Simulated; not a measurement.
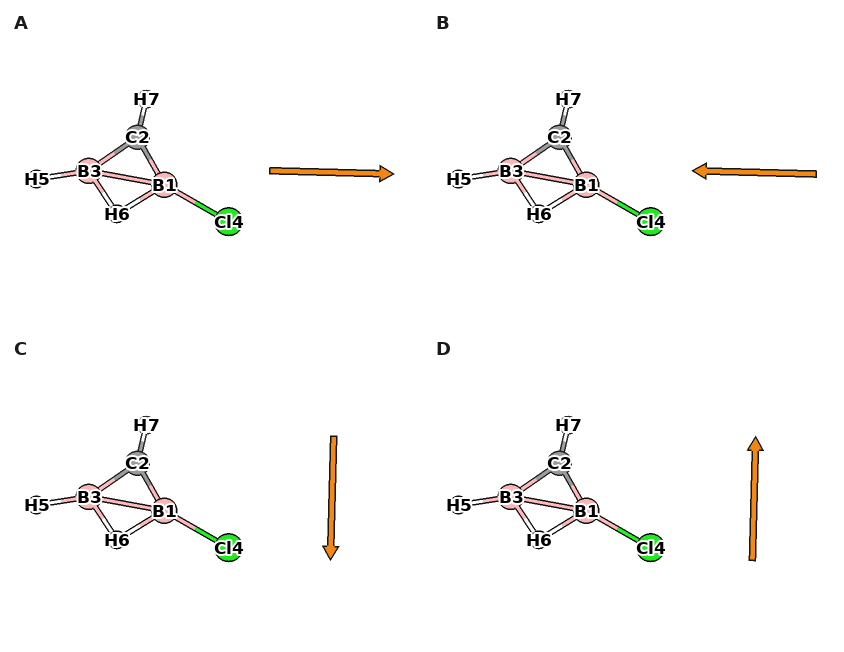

The same molecule four times, each with an arrow. Computed geometry: PBE0-D4/def2-TZVP optimisation. No frequency run is at hand to confirm it as a minimum. Level of theory: RKS PBE0-D4/def2-TZVP.

Which arrow points along the dipole moment, from the negative to the positive end?

B. The dipole moment is 0.82 D; it points from the side of Cl4 to the side of H5 (the outermost atoms at the two ends).

The PBE0-D4/def2-TZVP run behind this (7 atoms in its input) took 12 s on 2 threads of Intel Xeon Platinum 8488C. The host was shared, and the program was a development build.
